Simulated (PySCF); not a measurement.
## Run report: CH6CuNS (charge +1), single-point calculation

CH6CuNS (Cu(NH3)(SMe)), charge +1, multiplicity 2, computed with BLYP/cc-pVDZ, UKS (PySCF 2.14.0).

The geometry is that of the parent species in another charge or spin state. The geometry comes from this level: GFN2-xTB.

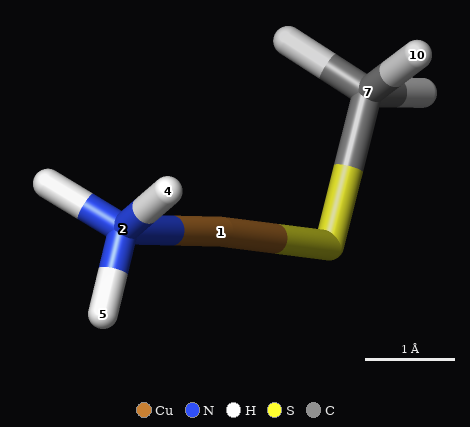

**Figure 1.** The input geometry (stick view, seen at a tilt; atoms are numbered from 1 in the order of the input). Sticks mark near contacts. Bond lengths as drawn: Cu–N 1.93 Å, Cu–S 2.16 Å, C–H 1.09 Å, C–S 1.83 Å and H–N 1.02 Å.

### Input file (run.py)
```python
from pyscf import gto, dft

mol = gto.M(
    atom='''
Cu     0.295850    -0.690860     0.421840
N      0.325120    -0.755870     2.347930
H     -0.622330    -0.691480     2.711350
H      0.883830     0.010770     2.713360
H      0.737360    -1.641410     2.630880
S      0.309960    -0.736850    -1.736090
C     -0.382870     0.892610    -2.194860
H     -1.390150     0.994170    -1.798590
H     -0.410320     0.930840    -3.280320
H      0.253550     1.688070    -1.815500
''',
    verbose=3,
    charge=1,
    spin=1,
    max_memory=40,
    basis='cc-pvdz',
)

calc0 = dft.UKS(mol, xc='blyp')
calc0.grids.level = 4
calc0.direct_scf_tol = 1e-08
calc0.max_cycle = 60
calc0.conv_tol = 1e-08
calc0.kernel()

e_final = calc0.e_tot
print(f'total energy: {e_final:.8f} hartree')
```

Launched with:
```bash
OMP_NUM_THREADS=1 python run.py
```

### What the program printed
```
WARN: HOMO -0.0102339478867792 >= LUMO -0.0102339478867795

WARN: HOMO -0.504684104856477 >= LUMO -0.504106539638319

WARN: HOMO -0.398452448957281 >= LUMO -0.397725858175582

converged SCF energy = -2135.08061185043  <S^2> = 0.75223586  2S+1 = 2.0022346
total energy: -2135.08061185 hartree
```

### Summary

| quantity | value |
| --- | --- |
| outcome | converged |
| total energy | −2135.080612 hartree |
| basis functions | 119 |
| ⟨S²⟩ | 0.752 |
| hardware | 1 thread of Arm Neoverse V2, 24 GiB of memory available, shared host |
| wall time | 1.9 min |
| peak memory | 0.14 GiB |

Also noted for this run: dipole of an ion depends on the origin.
